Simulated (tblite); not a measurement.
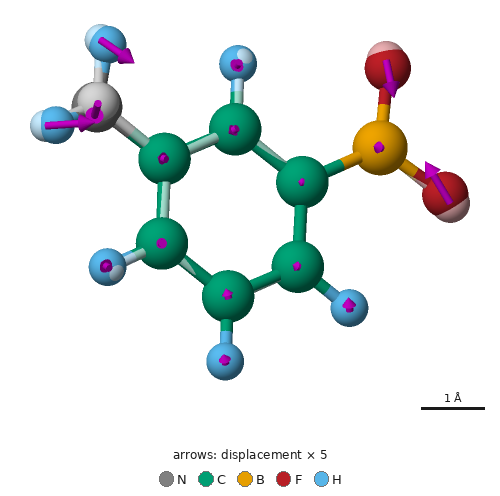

This is a relaxation of C$_{6}$H$_{6}$BF$_{2}$N. The starting structure is drawn faded, the final one solid; purple arrows show the displacements, magnified 5 times. The two geometries are superimposed by the best rigid fit.

A ball-and-stick model, seen at a tilt.

Theory: tblite 0.8.0, GFN2-xTB geometry optimisation, gas phase. 

Question: What did the optimiser do to the structure, and how much energy did it gain?

Answer: The energy falls by 0.762 eV in 57 geometry steps. The largest move after the best rigid fit is that of an H atom, 0.17 Å. By element the largest moves are H 0.17 Å, F 0.16 Å, N 0.15 Å, C 0.04 Å, B 0.04 Å. Some distances before and after: B–F 1.438 → 1.322 Å, C–N 1.446 → 1.376 Å, C–C 1.412 → 1.382 Å, H–N 1.035 → 1.006 Å. Bond angles that change, for instance: F–B–F 119.3° → 113.5°, H–N–H 119.5° → 115.2°, C–N–H 120.4° → 117.0°. Cost: 0.61 s on 1 thread of Arm Neoverse N1, with other jobs on the host.
